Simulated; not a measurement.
A series of calculations on GaNH3Cl

Part 1: Relaxation

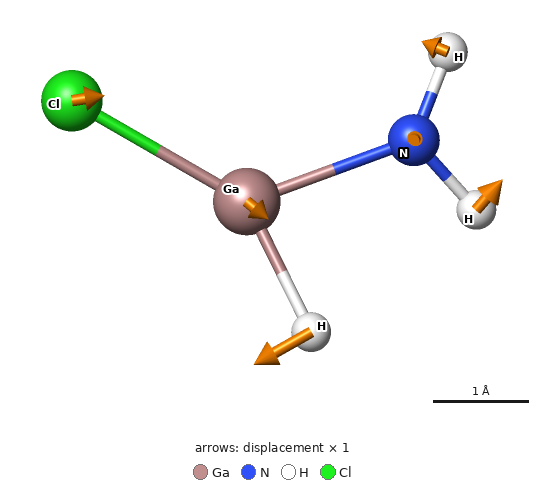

A relaxation of GaNH$_{3}$Cl. The starting structure is drawn; orange arrows show the displacements, at their true length. The two geometries are superimposed by the best rigid fit.

Style: ball-and-stick. Shown face on.

The run was meant to prepare an end point of a later path (reaction) calculation, from a guessed geometry; whether the relaxed structure still is that end point isn't judged here.

Method: RKS PBE-D4/def2-TZVP.

Input
```yaml
crystal:
  periodic: [false, false, false]
  atoms:
    - { symbol: Ga, position_ang: [0.359721, 0.075023, -0.024603] }
    - { symbol: "N", position_ang: [0.97428, -0.141373, 1.73572] }
    - { symbol: H, position_ang: [0.472916, -0.171346, 2.622246] }
    - { symbol: H, position_ang: [1.929576, 0.18695, 1.850741] }
    - { symbol: H, position_ang: [1.863471, 0.079489, -0.393553] }
    - { symbol: Cl, position_ang: [-1.616763, -0.028744, -0.802851] }
basis:
  gaussian: { orbitals: def2-TZVP }
hamiltonian:
  xc: pbe
  dispersion: d4
relax:
  f_tol: 0.03
  max_steps: 50
```

Launched with:
```bash
dft run input.yaml --threads 4 --pin off --max-ram 5120MiB --backend cpu --events-out ev --progress --plain --runs-dir out
```

### Atoms of which element are displaced furthest, and by how much?

Hydrogen: up to 0.70 Å, against 0.35 Å for chlorine.

### Describe the change and its energy.

After 8 accepted moves (9 points after the start) the energy has fallen by 64.3 kJ/mol. Largest force component: 1.4 eV/Å at the start, 0.0021 eV/Å at the end. The line search rejected the trial step at point 5 of the run, counted from 0. H5 moves most after the best rigid fit: 0.70 Å. By element the largest moves are H 0.70 Å, Cl 0.35 Å, Ga 0.30 Å, N 0.14 Å. Near-neighbour distances that change, for instance: Ga1–N2 1.877 → 1.814 Å, Ga1–Cl6 2.127 → 2.164 Å, N2–H3 1.019 → 1.014 Å, Ga1–H5 1.548 → 1.553 Å. Among the angles between lasting bonds that change: N2–Ga1–H5 84.6° → 126.1°, H5–Ga1–Cl6 144.6° → 120.6°, N2–Ga1–Cl6 129.9° → 113.3°.

Part 2: Relaxation

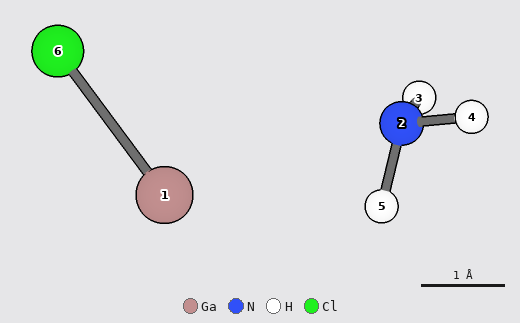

Starting structure of GaNH₃Cl. A ball-and-stick model, seen at a tilt.

The run was meant to prepare an end point of a later path (reaction) calculation, from a guessed geometry; whether the relaxed structure still is that end point isn't judged here.

All numbers below come from RKS PBE-D4/def2-TZVP.

Input
```yaml
crystal:
  periodic: [false, false, false]
  atoms:
    - { symbol: Ga, position_ang: [-0.034428, -0.252526, -1.149913] }
    - { symbol: "N", position_ang: [1.331832, -0.01454, 1.643678] }
    - { symbol: H, position_ang: [1.107916, 0.75287, 2.278944] }
    - { symbol: H, position_ang: [1.994999, -0.633678, 2.112395] }
    - { symbol: H, position_ang: [1.817068, 0.392386, 0.819763] }
    - { symbol: Cl, position_ang: [-2.234188, -0.244511, -0.717167] }
basis:
  gaussian: { orbitals: def2-TZVP }
hamiltonian:
  xc: pbe
  dispersion: d4
relax:
  f_tol: 0.03
  max_steps: 50
```

Command:
```bash
dft run input.yaml --threads 4 --pin off --max-ram 5120MiB --backend cpu --events-out ev --progress --plain --runs-dir out
```

What does the optimiser find from here?

Answer. The largest move after the best rigid fit is that of Cl6, 1.04 Å. Largest moves by element: Cl 1.04 Å, H 1.00 Å, Ga 0.54 Å, N 0.44 Å. Among the contacts that change: Ga1–N2 3.119 → 2.452 Å, Ga1–Cl6 2.242 → 2.316 Å, N2–H5 1.039 → 1.023 Å, N2–H3 1.021 → 1.026 Å. The energy falls by 0.380 eV in 16 accepted moves (19 points after the start). Largest force component: 0.8 eV/Å at the start, 0.027 eV/Å at the end. The line search rejected the trial steps at points 8, 13, 17 of the run, counted from 0. The forces were under the threshold at step 12 (counted from 0), but the run went on from there. Cost: 31 s on 4 threads of Intel(R) Xeon(R) Platinum 8175M CPU @ 2.50GHz (Skylake/Cascade Lake), on a shared host, peak memory 0.25 GiB.

History of the run:

```tsv
step	E − E(0), eV	largest force component, eV/Å	note
0	0.0000	0.7982	
1	-0.0628	0.8068	
2	-0.1046	1.2861	
3	-0.1867	0.3468	
4	-0.2437	0.2943	
5	-0.2933	0.1321	
6	-0.3339	0.3165	
7	-0.3606	0.2935	
8	-0.3583	0.5424	rejected
9	-0.3696	0.1138	
10	-0.3756	0.0580	
11	-0.3773	0.0383	
12	-0.3783	0.0149	
13	-0.3761	0.2680	rejected
14	-0.3792	0.0576	
15	-0.3796	0.0552	
16	-0.3798	0.0456	
17	-0.3794	0.0823	rejected
18	-0.3801	0.0349	
19	-0.3801	0.0274
```

The structure at the end:

```xyz
6

Ga    0.3006   -0.6220   -0.9349
N     1.2843    0.0448    1.2103
H     0.4206    0.3889    1.6432
H     1.6600   -0.7083    1.7919
H     1.9712    0.8028    1.1963
Cl   -1.6535    0.0938    0.0810
```

The end point in the same view:

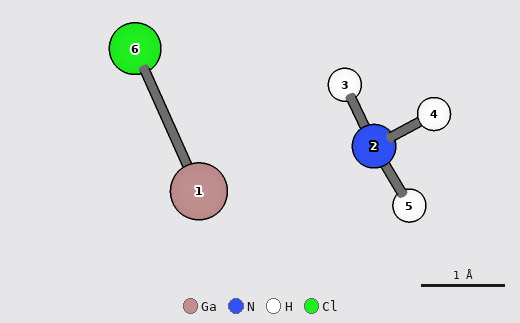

Limits of the set-up: the start holds two separate molecules, 2.8 Å apart at their closest, whose relative position is a soft coordinate.

Part 3: Path

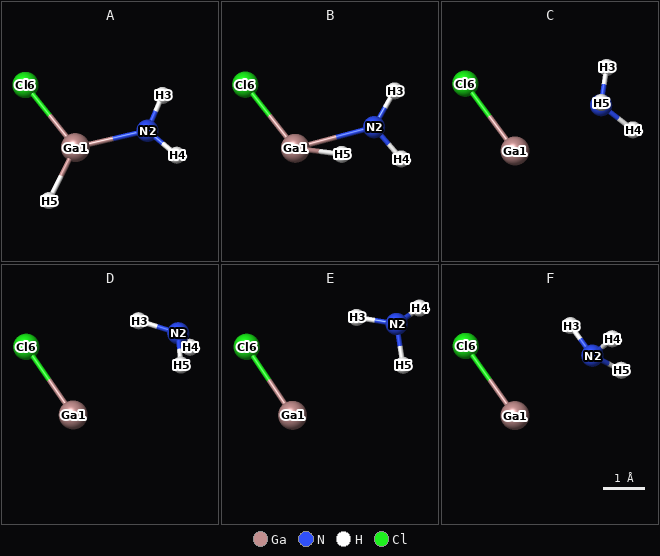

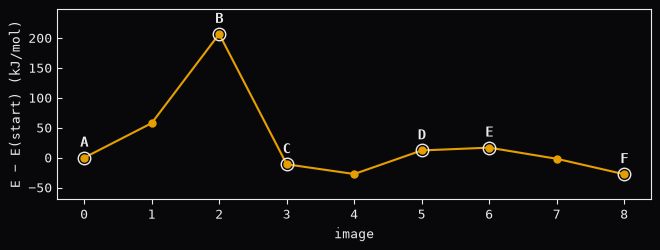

NEB run on GaNH3Cl. Images are numbered from 0 (start) to 8 (end). Frames A to F are images 0, 2, 3, 5, 6, 8. The picture is a ball-and-stick view, seen at a tilt.

The calculation used RKS PBE-D4/def2-TZVP. Settings: 7 movable images; climbing image; force threshold 0.05 eV/Å; iteration limit 60; starting path through a guess of the saddle point.

Question: What happens along the path, and what is the barrier?

Answer: The highest point, image 2, lies 206.8 kJ/mol above the start and 234.4 kJ/mol above the end; the end is at −27.6 kJ/mol relative to the start. The profile has 2 maxima (images 2, 6) with a dip at image 4 (−27.2 kJ/mol), so the process runs in steps. The path has more than one stage, and so few images may leave a stage unresolved. Breaking: Ga1–H5 (1.55 → 1.67 at the top → 3.06 Å), Ga1–N2 (1.81 → 2.00 at the top → 2.45 Å). Forming: N2–H5 (3.00 → 1.63 at the top → 1.02 Å). The band converged in 23 iterations. The largest component of the band force went from 4.9 to 0.042 eV/Å. The climbing image converged on the top of the path. Its vibrational analysis gives one imaginary mode (1195i cm⁻¹), as a transition state must have.
